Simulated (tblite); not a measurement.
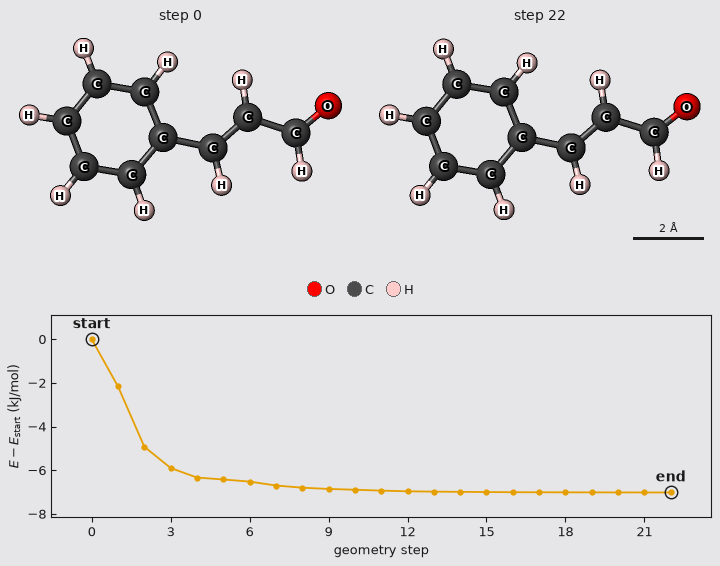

First and last geometry of a relaxation of C9H8O, with the history of the run. Style: ball-and-stick. Shown face on.

The calculation used GFN2-xTB geometry optimisation, gas phase (tblite). 

Q: What do the curves and the structures tell?

A: It converged. Over 22 geometry steps the energy falls by 7.02 kJ/mol. The largest move after the best rigid fit is that of an H atom, 0.055 Å. Largest moves by element: H 0.055 Å, O 0.030 Å, C 0.030 Å. Near-neighbour distances that change, for instance: C–C 1.472 → 1.448 Å, C–O 1.229 → 1.207 Å, C–H 1.101 → 1.085 Å, C–C 1.396 → 1.386 Å. Bond angles that change, for instance: O–C–C 122.4° → 125.1°, C–C–H 116.3° → 114.0°.
